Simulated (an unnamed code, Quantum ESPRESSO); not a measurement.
# honeycomb PN, layer by layer, part 6 of 7

What does each added layer of honeycomb PN bring in screening, and what does it do to the gap?

Quantum ESPRESSO 7.5; plane-wave DFT, PBE, GBRV ultrasoft pseudopotentials; geometry by the unnamed code with PAW datasets.

So far. Step 13 (Electrostatic potential, 2 layers): The slope in the vacuum is 0.100 eV/Å for an applied 0.10 V/Å, as it should be. Step 14 (Band structure, 2 layers: no field): Along this path the valence top lies between K and Γ and the conduction bottom at M.

## 16. Relaxation with the unnamed code, 3 layers

Level of this step: plane-wave DFT, PBE-D3(BJ), unnamed-code PAW (unnamed code).

System of this step: honeycomb PN, 3 layers, AA' stacking. The cell holds 6 atoms: 3 N and 3 P. Cell: a = 2.730 Å, b = 2.730 Å, c = 26.180 Å, α = 90.0°, β = 90.0°, γ = 120.0°. It derives from PN. Vacuum lies along c.

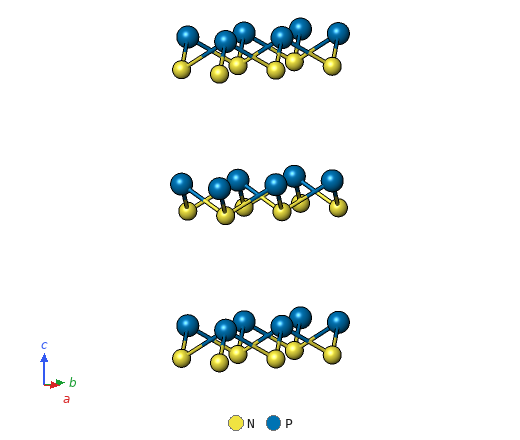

The cell of this step (nitrogen yellow, phosphorus blue). 2×3×1 cells are drawn.

input.yaml reads:

```yaml
crystal:
  lattice:
    - [2.73, 0.0, 0.0]
    - [-1.365, 2.3642493523, 0.0]
    - [0.0, 0.0, 26.18]
  atoms:
    - { symbol: "N", position: [0.6666666667, 0.3333333333, 0.3246753247] }
    - { symbol: P, position: [0.3333333333, 0.6666666667, 0.3575248281] }
    - { symbol: "N", position: [0.3333333333, 0.6666666667, 0.4835752483] }
    - { symbol: P, position: [0.6666666667, 0.3333333333, 0.5164247517] }
    - { symbol: "N", position: [0.6666666667, 0.3333333333, 0.6424751719] }
    - { symbol: P, position: [0.3333333333, 0.6666666667, 0.6753246753] }
kpoints:
  mp_grid: { grid: [12, 12, 1] }
hamiltonian:
  xc: pbe
  dispersion: d3bj
scf:
  occupations: { method: fermi_dirac, width: 0.05 }
  convergence: { dr2_threshold: 1.0e-08 }
efield:
  axis: 3
  dipole_correction: true
  ramp_position: 0.97
  ramp_width: 0.04
relax:
  f_tol: 0.01
  cell: { fix: [c, alpha, beta] }
output:
  write_potential: true
  write_density: true
  volumetric_format: npy
```

Launch:

```sh
dft run input.yaml --threads 2 --pin off --max-ram 4096MiB --backend cpu --events-out ev --progress --plain --runs-dir out
```

Numbers of over 12 decimals in the logs are rounded to 6 here.

What it wrote:

```text
[...]
Crystal: 6 atoms, lattice volume = 168.976 Å³
Basis set: ecut = 420 eV, 3321 PW (Γ), exchange–correlation on 40×40×360 points (8 copies of the dense FFT grid, shifted against one another)
Bands: 21, of which v1, the nominal top of the filled ones, is band 15 counted from 1 (14 counted from 0)
Symmetry: 6 space group operations
[...]
k-points: 19 of 144 (time reversal used)
[...]
SCF iter   1: F=—  HF=-3418.313926 eV  |F-HF|=—  |Δ(HF+E_count)|=         —  Δρ=7.02e-3  dr2=1.79e-1  ethr=1.77e-3  p=0.064 e·Å  D=6.83e-2 V/Å  ΔV_dip=-1.79 eV  dr2_dipole=3.62e-2  V_vac-E_F(+/−)=4.40/6.18 eV  ⟨swp⟩=8.8  Hψ=2923  notcnv=0
[...]
SCF iter  11: F=-3418.280104 eV  HF=-3418.280104 eV  |F-HF|=5.96e-9  |Δ(HF+E_count)|=   9.75e-9  Δρ=8.57e-7  dr2=4.81e-9  ethr=3.33e-11  p=0.066 e·Å  D=7.08e-2 V/Å  ΔV_dip=-1.85 eV  dr2_dipole=1.79e-9  V_vac-E_F(+/−)=5.04/6.89 eV  ⟨swp⟩=8.4  Hψ=2893  notcnv=0
SCF 1 converged in 11 iterations: F = -3418.280104 eV  dr2 = 4.81e-9
[...]
relax step   1: F+E_penalty+E_count = -3418.28010416 eV  Δ(F+E_penalty+E_count) = +0.000e0 eV  max|allowed force component| = 1.683e-1 eV/Å  Δτ_max = 0.0000 Å  P = -0.359 GPa  Ω = 168.976 Å³  fix = [c, alpha, beta]  reactions: c +1.343 GPa  (11 SCF iters, accepted)
Crystal: 6 atoms, lattice volume = 167.123 Å³
Basis set: ecut = 420 eV, 3309 PW (Γ), exchange–correlation on 40×40×360 points (8 copies of the dense FFT grid, shifted against one another)
[...]
SCF iter  13: F=-3418.325144 eV  HF=-3418.325144 eV  |F-HF|=4.57e-10  |Δ(HF+E_count)|=   1.62e-8  Δρ=6.48e-7  dr2=8.72e-10  ethr=3.33e-11  p=0.074 e·Å  D=8.02e-2 V/Å  ΔV_dip=-2.10 eV  dr2_dipole=1.74e-11  V_vac-E_F(+/−)=4.98/7.08 eV  ⟨swp⟩=10.3  Hψ=2902  notcnv=0
SCF 2 converged in 13 iterations: F = -3418.325144 eV  dr2 = 8.72e-10
[...]
relax step   2: F+E_penalty+E_count = -3418.32514368 eV  Δ(F+E_penalty+E_count) = -4.504e-2 eV  max|allowed force component| = 1.231e-1 eV/Å  Δτ_max = 0.1927 Å  P = -0.124 GPa  Ω = 167.123 Å³  energy of the carried Pulay correction = +1.941e-3 eV  fix = [c, alpha, beta]  reactions: c +0.164 GPa  (13 SCF iters, accepted)
Crystal: 6 atoms, lattice volume = 167.354 Å³
[...]
SCF iter  11: F=-3418.331244 eV  HF=-3418.331244 eV  |F-HF|=4.65e-8  |Δ(HF+E_count)|=   4.92e-7  Δρ=1.46e-6  dr2=2.45e-9  ethr=3.33e-11  p=0.072 e·Å  D=7.84e-2 V/Å  ΔV_dip=-2.05 eV  dr2_dipole=2.89e-11  V_vac-E_F(+/−)=5.02/7.07 eV  ⟨swp⟩=10.7  Hψ=3036  notcnv=0
SCF 3 converged in 11 iterations: F = -3418.331244 eV  dr2 = 2.45e-9
[...]
relax step   3: F+E_penalty+E_count = -3418.33124421 eV  Δ(F+E_penalty+E_count) = -6.101e-3 eV  max|allowed force component| = 2.008e-2 eV/Å  Δτ_max = 0.1157 Å  P = -0.172 GPa  Ω = 167.354 Å³  energy of the carried Pulay correction = +1.697e-3 eV  fix = [c, alpha, beta]  reactions: c +0.110 GPa  (11 SCF iters, accepted)
[...]
relax step   4: F+E_penalty+E_count = -3418.33290729 eV  Δ(F+E_penalty+E_count) = -1.663e-3 eV  max|allowed force component| = 4.793e-2 eV/Å  Δτ_max = 0.0410 Å  P = +0.019 GPa  Ω = 166.669 Å³  energy of the carried Pulay correction = +2.420e-3 eV  fix = [c, alpha, beta]  reactions: c -0.074 GPa  (10 SCF iters, accepted)
[...]
relax step   5: F+E_penalty+E_count = -3418.33289042 eV  Δ(F+E_penalty+E_count) = +1.687e-5 eV  max|allowed force component| = 1.021e-2 eV/Å  Δτ_max = 0.0086 Å  P = -0.013 GPa  Ω = 166.836 Å³  energy of the carried Pulay correction = +2.244e-3 eV  fix = [c, alpha, beta]  reactions: c -0.018 GPa  (9 SCF iters, accepted)
[...]
relax step   6: F+E_penalty+E_count = -3418.33291020 eV  Δ(F+E_penalty+E_count) = -1.978e-5 eV  max|allowed force component| = 6.028e-4 eV/Å  Δτ_max = 0.0031 Å  P = -0.003 GPa  Ω = 166.825 Å³  energy of the carried Pulay correction = +2.255e-3 eV  fix = [c, alpha, beta]  reactions: c -0.010 GPa  (6 SCF iters, accepted)
[...]
SCF iter   5: F=-3418.330936 eV  HF=-3418.330936 eV  |F-HF|=9.05e-9  |Δ(HF+E_count)|=   2.88e-8  Δρ=7.69e-7  dr2=1.28e-9  ethr=3.33e-11  p=0.073 e·Å  D=7.95e-2 V/Å  ΔV_dip=-2.08 eV  dr2_dipole=6.48e-11  V_vac-E_F(+/−)=5.01/7.09 eV  ⟨swp⟩=13.2  Hψ=3361  notcnv=0
SCF 7 converged in 5 iterations: F = -3418.330936 eV  dr2 = 1.28e-9
relax step   7: F+E_penalty+E_count = -3418.33093597 eV  Δ(F+E_penalty+E_count) = +1.974e-3 eV  max|allowed force component| = 4.973e-4 eV/Å  Δτ_max = 0.0000 Å  P = -0.023 GPa  Ω = 166.825 Å³  fix = [c, alpha, beta]  reactions: c -0.005 GPa  stress off target by 3.24e-2 GPa on what of the cell is left free  SCF on the basis re-selected at this cell (its energy is not comparable with the rows above)  (5 SCF iters)
[...]
SCF converged after 5 iterations
Free energy (F): -3418.330936 eV
[...]
Internal energy: -3418.330047 eV  (E = F + TS)
E sigma→0 (E₀):  -3418.330491 eV
Entropy (-TS):   -0.000889 eV (-0.148 meV/atom)
Fermi energy:    0.261347 eV
Dipole field:    D = 0.079470 V/Å  (p = 0.073266 e·Å, saw-weighted, corrected)
Work function:   Φ+ = 5.0088 eV   Φ− = 7.0893 eV
[...]
--- Forces (eV/Å), atoms counted from 1 ---
  atom   1  N      0.00000000    -0.00000000    -0.00042972
  atom   2  P      0.00000000     0.00000000    -0.00002009
  atom   3  N      0.00000000     0.00000000     0.00019349
  atom   4  P     -0.00000000    -0.00000000    -0.00001029
  atom   5  N     -0.00000000    -0.00000000     0.00049264
  atom   6  P      0.00000000     0.00000000    -0.00025426
  max |Σ_I F_I| component: 2.82e-5 eV/Å
--- Stress (GPa, compression-positive) ---
       -0.032418      -0.000000      -0.000000
       -0.000000      -0.032418       0.000000
       -0.000000       0.000000      -0.005089
  P = ⅓ Tr σ = -0.0233 GPa (-0.233 kbar)
--- Band table (eV; the first three rows and the last of 19) ---
  k-point 0: bands = [... 11 lower, -2.3914, -2.3914, -1.5340, -0.6270, 3.4222, 4.2741, 4.9684, 5.0025, ... 2 higher]
  k-point 1: bands = [... 11 lower, -2.5805, -2.2524, -1.3727, -0.4796, 3.8403, 4.6934, 4.9702, 5.3413, ... 2 higher]
  k-point 2: bands = [... 11 lower, -3.0454, -1.9559, -1.1044, -0.2423, 3.5244, 4.1971, 4.8849, 4.9531, ... 2 higher]
  k-point 18: bands = [... 11 lower, -2.9144, -2.2517, -1.5897, -0.9033, 0.9251, 1.5820, 2.2829, 4.6672, ... 2 higher]
--- Relaxed structure (6 steps of the walk, 6 accepted, 1 SCFs on fresh bases) ---
[...]
cell:  # Å, volume = 166.8249 Å³
    - [2.712566, 0, 0]
    - [-1.356283, 2.349151, 0]
    - [0, 0, 26.18]
  atoms:
    - { symbol: N, position: [0.666667, 0.333333, 0.311546] }
    - { symbol: P, position: [0.333333, 0.666667, 0.344776] }
    - { symbol: N, position: [0.333333, 0.666667, 0.483373] }
    - { symbol: P, position: [0.666667, 0.333333, 0.516586] }
    - { symbol: N, position: [0.666667, 0.333333, 0.655266] }
    - { symbol: P, position: [0.333333, 0.666667, 0.688453] }
```

It took 23 s on 2 threads of Arm Neoverse V2, shared host; peak memory 0.39 GiB.

Relaxation path:

| step | energy less that of the first step (eV) | largest force component (eV/Å) | pressure (GPa) | volume (Å³) |
| --- | --- | --- | --- | --- |
| 1 | 0.0000 | 0.1683 | -0.36 | 168.98 |
| 2 | -0.0450 | 0.1231 | -0.12 | 167.12 |
| 3 | -0.0511 | 0.0201 | -0.17 | 167.35 |
| 4 | -0.0528 | 0.0479 | 0.02 | 166.67 |
| 5 | -0.0528 | 0.0102 | -0.01 | 166.84 |
| 6 | -0.0528 | 0.0006 | 0.00 | 166.82 |
| 7* | -0.0508 | 0.0005 | -0.02 | 166.82 |

Relaxation steps marked * repeat the geometry before them on a plane-wave basis chosen anew for their cell, so energy and pressure can jump there.

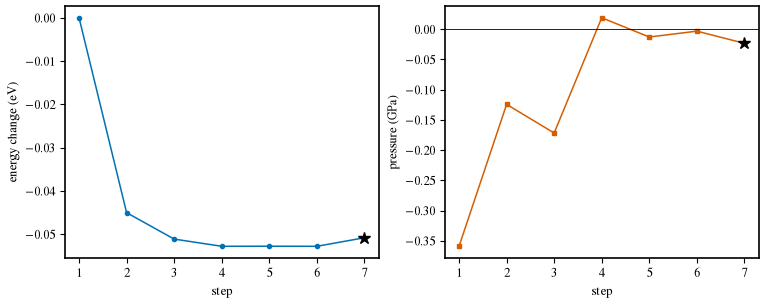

Energy and pressure along the relaxation. Stars mark steps on a basis chosen anew.

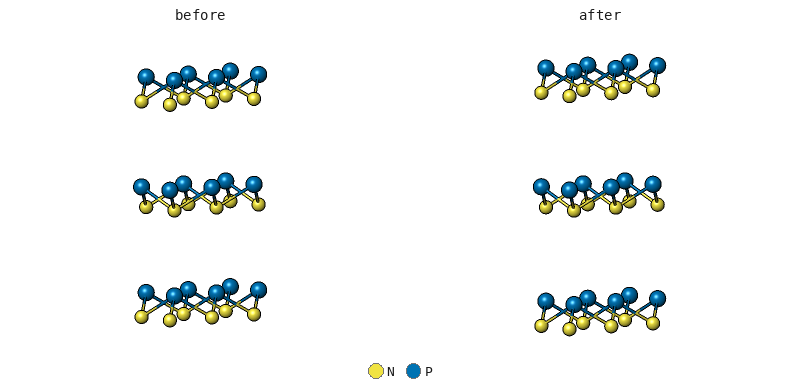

The structure before and after the relaxation, drawn at the same scale.

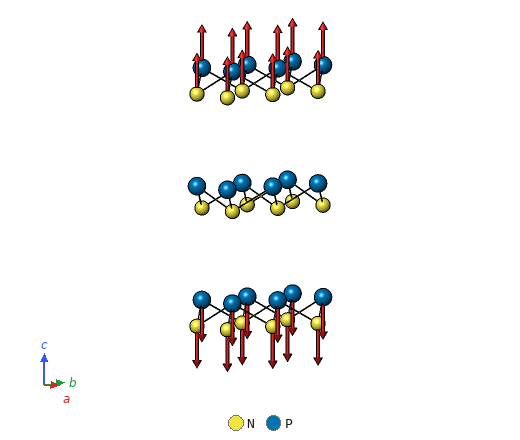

Displacements in the relaxation, exaggerated, measured against the changing cell; the longest in the cell stands for 0.34 Å. 2×3×1 cells are drawn.

```
cell as run  before  after  change
      a (Å)   2.730  2.713  -0.6 %
      b (Å)   2.730  2.713  -0.6 %
```

The atoms that moved most (Å, along periodic axes as changes of fractional coordinates times the final cell, across vacuum about the mean position):

```csv
atom,dx,dy,dz,length
N1,0.000,0.000,-0.344,0.344
P6,0.000,0.000,0.344,0.344
N5,0.000,0.000,0.335,0.335
P2,0.000,0.000,-0.334,0.334
N3,0.000,0.000,-0.005,0.005
```

The relaxed structure:

```xyz
6
Lattice="2.7126 0.0000 0.0000 -1.3563 2.3492 0.0000 0.0000 0.0000 26.1800" Properties=species:S:1:pos:R:3
N     1.3563    0.7831    8.1563
P     0.0000    1.5661    9.0262
N     0.0000    1.5661   12.6547
P     1.3563    0.7831   13.5242
N     1.3563    0.7831   17.1549
P     0.0000    1.5661   18.0237
```

Read from the output:

```
free energy                                                      : -3418.3309 eV
energy at zero smearing                                          : -3418.3305 eV
smearing term TS                                                 : 8.89e-4 eV
Fermi energy                                                     : 0.2613 eV
gap by band count                                                : 0.4163 eV
dipole along the normal                                          : 0.07327 e·Å
vacuum level at the upper face over a Fermi level inside the gap : 5.009 eV
vacuum level at the lower face over a Fermi level inside the gap : 7.089 eV
```

## 17. Self-consistent run, 3 layers: no field

Level of this step: plane-wave DFT, PBE, GBRV ultrasoft pseudopotentials (Quantum ESPRESSO 7.5).

n3.f0.in reads:

```
&control
  prefix = 'n3.f0'
  outdir = './out'
  pseudo_dir = './pseudo'
  calculation = 'scf'
  tprnfor = .true.
  tefield = .true.
  dipfield = .true.
/
&system
  ibrav = 0
  nat = 6
  ntyp = 2
  ecutwfc = 40
  ecutrho = 200
  occupations = 'smearing'
  smearing = 'fd'
  degauss = 0.004
  edir = 3
  emaxpos = 0.97
  eopreg = 0.04
  eamp = 0.0
  nbnd = 19
/
&electrons
  conv_thr = 1e-09
  mixing_beta = 0.4
  electron_maxstep = 120
  mixing_mode = 'plain'
/
ATOMIC_SPECIES
  N   14.0070  n_pbe_v1.2.uspp.F.UPF
  P   30.9738  p_pbe_v1.5.uspp.F.UPF
CELL_PARAMETERS angstrom
  2.71256560630337 -0.00000000000000 0.00000000000000
  -1.35628280315168 2.34915072449065 0.00000000000000
  0.00000000000000 0.00000000000000 26.18000000000000
ATOMIC_POSITIONS crystal
  N   0.666666666667 0.333333333333 0.311546273103
  P   0.333333333333 0.666666666667 0.344776292181
  N   0.333333333333 0.666666666667 0.483372652154
  P   0.666666666667 0.333333333333 0.516585551522
  N   0.666666666667 0.333333333333 0.655266374747
  P   0.333333333333 0.666666666667 0.688452856292
K_POINTS automatic
  12 12 1 0 0 0
```

Launch:

```sh
OMP_NUM_THREADS=1 mpirun -n 2 pw.x -nk 2 -in n3.f0.in > n3.f0.out
```

What it wrote:

```text
[banner, memory and clock lines left out]
Program PWSCF v.7.5 starts
[...]
number of electrons       =        30.00
     number of Kohn-Sham states=           19
     kinetic-energy cutoff     =      40.0000  Ry
     charge density cutoff     =     200.0000  Ry
[...]
number of k points=    74  Fermi-Dirac smearing, width (Ry)=  0.0040
[...]
Dense  grid:    53887 G-vectors     FFT dimensions: (  24,  24, 225)
[...]
negative rho (up, down):  6.678E-05 0.000E+00
[...]
Starting wfcs are   24 randomized atomic wfcs
[...]
negative rho (up, down):  8.949E-05 0.000E+00
[...]
estimated scf accuracy    <       1.37247780 Ry
[...]
negative rho (up, down):  8.710E-05 0.000E+00
[...]
estimated scf accuracy    <     201.91534921 Ry
[...]
negative rho (up, down):  1.009E-04 0.000E+00
[...]
estimated scf accuracy    <      18.11581259 Ry
[...]
negative rho (up, down):  1.125E-04 0.000E+00
[...]
estimated scf accuracy    <       0.18453615 Ry
[...]
negative rho (up, down):  1.199E-04 0.000E+00
[...]
estimated scf accuracy    <       0.05717114 Ry
[...]
negative rho (up, down):  1.309E-04 0.000E+00
[...]
estimated scf accuracy    <       0.01899473 Ry
[...]
negative rho (up, down):  1.426E-04 0.000E+00
[...]
estimated scf accuracy    <       0.00723739 Ry
[...]
negative rho (up, down):  1.539E-04 0.000E+00
[...]
estimated scf accuracy    <       0.00310392 Ry
[...]
negative rho (up, down):  1.586E-04 0.000E+00
[...]
estimated scf accuracy    <       0.00314645 Ry
[...]
negative rho (up, down):  1.604E-04 0.000E+00
[...]
estimated scf accuracy    <       0.00296992 Ry
[...]
negative rho (up, down):  1.748E-04 0.000E+00
[...]
estimated scf accuracy    <       0.00260158 Ry
[...]
negative rho (up, down):  1.237E-03 0.000E+00
[...]
estimated scf accuracy    <       0.00180778 Ry
[...]
negative rho (up, down):  3.132E-04 0.000E+00
[...]
estimated scf accuracy    <       0.00036549 Ry
[...]
negative rho (up, down):  3.646E-04 0.000E+00
[...]
estimated scf accuracy    <       0.00030139 Ry
[...]
negative rho (up, down):  3.257E-04 0.000E+00
[...]
estimated scf accuracy    <       0.00014695 Ry
[...]
negative rho (up, down):  2.828E-04 0.000E+00
[...]
estimated scf accuracy    <       0.00020532 Ry
[...]
negative rho (up, down):  2.751E-04 0.000E+00
[...]
estimated scf accuracy    <       0.00000118 Ry
[...]
negative rho (up, down):  2.699E-04 0.000E+00
[...]
estimated scf accuracy    <       0.00000758 Ry
[...]
negative rho (up, down):  2.659E-04 0.000E+00
[...]
estimated scf accuracy    <       0.00000853 Ry
[...]
negative rho (up, down):  2.658E-04 0.000E+00
[...]
estimated scf accuracy    <       0.00000096 Ry
[...]
negative rho (up, down):  2.653E-04 0.000E+00
[...]
estimated scf accuracy    <       0.00000002 Ry
[...]
negative rho (up, down):  2.647E-04 0.000E+00
[...]
estimated scf accuracy    <          4.5E-09 Ry
[...]
negative rho (up, down):  2.646E-04 0.000E+00
[...]
Total length         47.4941 bohr
[...]
estimated scf accuracy    <          1.2E-09 Ry
[...]
negative rho (up, down):  2.647E-04 0.000E+00
[...]
Computed dipole along edir(3) :
        Dipole                0.1399 Ry au,          0.3556 Debye
        Dipole field          0.0016 Ry au,
        Potential amp.       -0.1483 Ry
        Total length         47.4941 bohr
[...]
the Fermi energy is     0.2500 ev
!    total energy              =    -106.84057443 Ry
     estimated scf accuracy    <          8.0E-11 Ry
     smearing contrib. (-TS)   =      -0.00010314 Ry
     internal energy E=F+TS    =    -106.84047129 Ry
[...]
one-electron contribution =   -1088.52625934 Ry
     hartree contribution      =     552.43702860 Ry
     xc contribution           =     -34.05264369 Ry
     ewald contribution        =     463.30118464 Ry
     electric field correction =       0.00021851 Ry
     convergence has been achieved in  24 iterations
     negative rho (up, down):  2.647E-04 0.000E+00
[...]
Total force =     0.004565     Total SCF correction =     0.000024
[...]
```

Read from the output:

```
free energy                          : -1453.6401 eV
energy at zero smearing              : -1453.6394 eV
Fermi energy                         : 0.25 eV
dipole along the normal              : 0.07403 e·Å
valence top, on the run's zero       : 0.001561 eV
conduction bottom, on the run's zero : 0.4109 eV
gap by band count                    : 0.4094 eV
```

## 18. Electrostatic potential, 3 layers

n3.f0.pot.in reads:

```
&inputpp
  prefix = 'n3.f0'
  outdir = './out'
  filplot = 'n3.f0.pot.dat'
  plot_num = 11
/
```

Launch:

```sh
OMP_NUM_THREADS=1 mpirun -n 2 pp.x -in n3.f0.pot.in > n3.f0.pot.out
```

Numbers from this step:

```
slope of the potential above                                          : 5.27e-5 eV/Å
upper vacuum line continued to the top atoms, over the valence top    : 5.248 eV
slope of the potential below                                          : -3.21e-6 eV/Å
lower vacuum line continued to the bottom atoms, over the valence top : 7.350 eV
vacuum level at the upper face over the valence top of the mesh       : 5.248 eV
vacuum level at the lower face over the valence top of the mesh       : 7.350 eV
```

## 19. Ground state, 3 layers: field 0.1 V/Å

n3.f1.in is the input of step 17 with these lines changed:

```diff
@@ -1,3 +1,3 @@
 &control
-  prefix = 'n3.f0'
+  prefix = 'n3.f1'
   outdir = './out'
@@ -21,3 +21,3 @@
   eopreg = 0.04
-  eamp = 0.0
+  eamp = 0.00194469
   nbnd = 19
@@ -29,2 +29,3 @@
   mixing_mode = 'plain'
+  startingpot = 'file'
 /
```

Launch:

```sh
cp -r out/n3.f0.save out/n3.f1.save
OMP_NUM_THREADS=1 mpirun -n 2 pw.x -nk 2 -in n3.f1.in > n3.f1.out
```

What it wrote:

```text
[banner, memory and clock lines left out]
Program PWSCF v.7.5 starts
[...]
number of electrons       =        30.00
     number of Kohn-Sham states=           19
     kinetic-energy cutoff     =      40.0000  Ry
     charge density cutoff     =     200.0000  Ry
[...]
number of k points=    74  Fermi-Dirac smearing, width (Ry)=  0.0040
[...]
Dense  grid:    53887 G-vectors     FFT dimensions: (  24,  24, 225)
[...]
The initial density is read from file :
[...]
negative rho (up, down):  2.647E-04 0.000E+00
[...]
Starting wfcs are   24 randomized atomic wfcs
[...]
negative rho (up, down):  2.648E-04 0.000E+00
[...]
estimated scf accuracy    <       0.00265059 Ry
[...]
negative rho (up, down):  2.645E-04 0.000E+00
[...]
estimated scf accuracy    <       0.02551324 Ry
[...]
negative rho (up, down):  2.646E-04 0.000E+00
[...]
estimated scf accuracy    <       0.00051632 Ry
[...]
negative rho (up, down):  2.647E-04 0.000E+00
[...]
estimated scf accuracy    <       0.00033135 Ry
[...]
negative rho (up, down):  2.648E-04 0.000E+00
[...]
estimated scf accuracy    <       0.00023282 Ry
[...]
negative rho (up, down):  2.648E-04 0.000E+00
[...]
estimated scf accuracy    <       0.00010993 Ry
[...]
negative rho (up, down):  2.648E-04 0.000E+00
[...]
estimated scf accuracy    <       0.00008184 Ry
[...]
negative rho (up, down):  2.649E-04 0.000E+00
[...]
estimated scf accuracy    <       0.00007406 Ry
[...]
negative rho (up, down):  2.650E-04 0.000E+00
[...]
estimated scf accuracy    <       0.00005526 Ry
[...]
negative rho (up, down):  2.650E-04 0.000E+00
[...]
estimated scf accuracy    <       0.00000981 Ry
[...]
negative rho (up, down):  2.649E-04 0.000E+00
[...]
estimated scf accuracy    <       0.00000140 Ry
[...]
negative rho (up, down):  2.649E-04 0.000E+00
[...]
estimated scf accuracy    <       0.00000020 Ry
[...]
negative rho (up, down):  2.649E-04 0.000E+00
[...]
estimated scf accuracy    <          2.8E-09 Ry
[...]
negative rho (up, down):  2.649E-04 0.000E+00
[...]
estimated scf accuracy    <          3.7E-09 Ry
[...]
negative rho (up, down):  2.649E-04 0.000E+00
[...]
Computed dipole along edir(3) :
        Dipole                0.2091 Ry au,          0.5315 Debye
        Dipole field          0.0023 Ry au,
        E field amplitude [Ha a.u.]:  1.9447E-03
        Potential amp.       -0.0370 Ry
        Total length         47.4941 bohr
[...]
the Fermi energy is     0.2847 ev
!    total energy              =    -106.84125540 Ry
     estimated scf accuracy    <          3.1E-10 Ry
     smearing contrib. (-TS)   =      -0.00003287 Ry
     internal energy E=F+TS    =    -106.84122253 Ry
[...]
one-electron contribution =   -1088.55925260 Ry
     hartree contribution      =     552.47109924 Ry
     xc contribution           =     -34.05392861 Ry
     ewald contribution        =     463.30118464 Ry
     electric field correction =      -0.00032521 Ry
     convergence has been achieved in  15 iterations
     negative rho (up, down):  2.649E-04 0.000E+00
[...]
Total force =     0.004388     Total SCF correction =     0.000049
[...]
```

This step gave:

* free energy: -1453.6493 eV
* energy at zero smearing: -1453.6491 eV
* Fermi energy: 0.2847 eV
* dipole along the normal: 0.1107 e·Å
* valence top, on the run's zero: -0.03867 eV
* conduction bottom, on the run's zero: 0.5221 eV
* gap by band count: 0.5608 eV

## 20. Potential by pp.x, 3 layers

n3.f1.pot.in reads:

```
&inputpp
  prefix = 'n3.f1'
  outdir = './out'
  filplot = 'n3.f1.pot.dat'
  plot_num = 11
/
```

Launch:

```sh
OMP_NUM_THREADS=1 mpirun -n 2 pp.x -in n3.f1.pot.in > n3.f1.pot.out
```

This step gave:

```
slope of the potential above                                          : 0.1000 eV/Å
upper vacuum line continued to the top atoms, over the valence top    : 5.266 eV
slope of the potential below                                          : 0.10000 eV/Å
lower vacuum line continued to the bottom atoms, over the valence top : 7.422 eV
```

The slope in the vacuum is 0.100 eV/Å for an applied 0.10 V/Å, as it should be.

(Continued in part 7 of 7.)

[Logs are printed without paths, hosts, clocks, repeated set-up lines and the standing remarks that a program may print on its own settings, such as how far it seeks lower states.]

[Hosts, paths, dates, database ids (printed as entryN), source tags and the programs' standing remarks are cut or masked in the printed files.]

[Maps of the electrostatic potential energy from the unnamed code leave out the sawtooth potential of an applied field or a dipole correction, so their vacuum need not be flat; planar profiles and work functions include it.]
